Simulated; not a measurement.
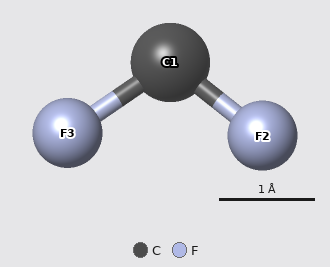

**Figure 1.** The structure as given in the input (ball-and-stick view of the molecule without its box, seen at a tilt; atoms are numbered from 1 in the order of the input). Bond lengths as drawn: C–F 1.26 to 1.33 Å.

Run report: CF2, geometry relaxation

System: CF2 (molecule in a box, 3 atoms in the cell).
Method: DFT r2SCAN, scalar-relativistic, plane waves, PAW.

It belongs to a series of runs on one base structure; here: gas reference in a box of 15 x 15.5 x 16 A.

### Input
```yaml
crystal:
  lattice:
    - [15.0, 0.0, 0.0]
    - [0.0, 15.5, 0.0]
    - [0.0, 0.0, 16.0]
  atoms:
    - { symbol: C, position: [0.5011452656, 0.4994289404, 0.4672860721] }
    - { symbol: F, position: [0.5678287718, 0.5013349585, 0.5147191028] }
    - { symbol: F, position: [0.4310259626, 0.4992361011, 0.5179948251] }
  symmetry: { detect: false }
basis:
  ecutwfc: 500
kpoints:
  mp_grid: { grid: [1, 1, 1] }
hamiltonian:
  xc: r2scan
scf:
  occupations: { method: gaussian, width: 0.005 }
output:
  forces: true
  eigenvalues: true
relax:
  adjacent_minimum: "off"
  f_tol: 0.01
  max_steps: 80
```

Hardware: 1 thread of an x86-64 CPU, shared host.

### Output
```
Engine: dft, x86_64-unknown-linux-gnu
Pseudopotentials: kind: paw
Pseudopotential: C, paw, valence charge 4, recommended cutoff 500 eV (meta_gga), C.paw
Pseudopotential: F, paw, valence charge 7, recommended cutoff 500 eV (meta_gga), F.paw
Functional definition: r2SCAN
  parameter k0 = 0.174
  parameter k1 = 0.065
  parameter a1 = 4.9479
  exchange = r2scan_x(k0 = k0, k1 = k1, a1 = a1)
  correlation = r2scan_c
Error: memory limit exceeded: the `scf loop` phase needs 3.86 GiB against the run's memory maximum of 3.00 GiB; largest carriers: ion tables 2.12 GiB, density mixer 0.63 GiB, unmodelled-tail allowance 0.28 GiB, iteration grids 0.23 GiB, xc box scratch 0.15 GiB; this run sums exchange and correlation above basis.xc_grid: 1 (its plan line states the level, which a resume's fixed deck keeps): xc box scratch, where this phase holds it, is freed by typing basis.xc_grid: 1 where that is served, the dense box, on which forces and the stress change with where the atoms sit on the grid; above 1 it holds sets of fields, each of the dense FFT grid's size, one where xc_sum_sets_ram_shed is told, and more where that grid is small for the threads, which a lower --threads can ease, or where more sets divide its points along the first axis more evenly among the threads; basis.xc_grid: 2 can take less where it holds more than four sets; beside a kernel that the sum folds it holds no such fields, which stand under nonlocal-correlation fold; on files that bring a core charge a lower level frees more under converged xc re-evaluation or converged xc re-evaluation excess, where this phase holds it, and far more under ion tables or, behind the SCF, source scf tables, which hold that charge on the exchange–correlation grid, the cube of the level in points for each point of the dense grid (where the key is left out runs that use forces, runs that use the stress, dielectric runs by a finite field, finite-displacement phonons, runs of phonons.displacement_patterns under a GGA or a meta-GGA, phonons by method: dfpt, dielectric runs by the response, runs on support functions, runs on PAW files under a meta-GGA or a hybrid on one, runs at kind: all_electron or under a hybrid on a GGA, runs under a text's formulas of a gradient, and runs on PAW files that evaluate rPW86 or Becke's exchange or LYP's correlation can take a finer level, which can go by the root key accuracy; a number is taken as typed; a frozen pass over a finer state takes that state's level too); a lower level also moves a phonon response's frequencies, a U that a linear-response series measures and a field's Born charges, by the response (dielectric, § Limitations, in the input reference) or by a finite field; with basis.ecutrho_ratio left out a phonons.method: dfpt run under a GGA can take a denser grid at level 1, and more memory; under checkpoint.post_process_only, output.atomic_orbital_hamiltonian's pass stands at its saved state's level: that level is lowered only in the run that saves the state, and a lower --threads takes less chiefly on a dense grid that is small for the threads; a later phase of this entry needs more than this one; wavefunction blocks cannot be spilled: a Γ-only run keeps its wavefunction blocks in memory
with nothing else changed it takes a maximum of at least 3.87 GiB, with nothing to spare, and 4.25 GiB leaves up to a tenth: --max-ram 4.25GiB where that set the maximum, else more of the term that did, and with no share typed, where 4.25 GiB is over 0.88 of the host's memory or its container's limit, a share of 0.88 or more that holds the maximum too (--max-ram-frac F), where one does; The budget is ten elevenths of this run's memory maximum, which was set by `override`, `--max-ram`. Only more of that lifts it, as far as the next of its terms, where there is one: `probe`, the memory found free on the host or within its container's limit (plus what this process already holds); `hard-limit-fraction`, `--max-ram-frac`'s share of the host's memory or its container's limit, at most the whole. Or run on fewer --threads (every phase holds memory for each worker), or reduce the deck (k-points, bands, cutoff, basis.xc_grid; a resume cannot: its deck is fixed); --dry-run prints the memory plan (there is none under scf.eigensolver.kind: dense, nor of a phonons: deck that is refused for the q-mesh of its integrals; under relax.cell it leaves out what runs after the relaxation; the manual's page Python interface lists what else it leaves out, under The engine at run.memory_plan())
```

### What the run reported

```tsv
quantity	value
outcome	refused by the program
```

### What went wrong

The program refused the input: “memory limit exceeded: the `scf loop` phase needs 3.86 GiB against the run's memory maximum of 3.00 GiB; largest carriers: ion tables 2.12 GiB, density mixer 0.63 GiB, unmodelled-tail allowance 0.28 GiB, iteration grids 0.23 GiB, xc box scratch 0.15 GiB …”

Cost: the r2SCAN relaxation behind this (3 atoms in its input) lasted 4.6 s of wall time on one thread (processor not recorded). The program was a development build.
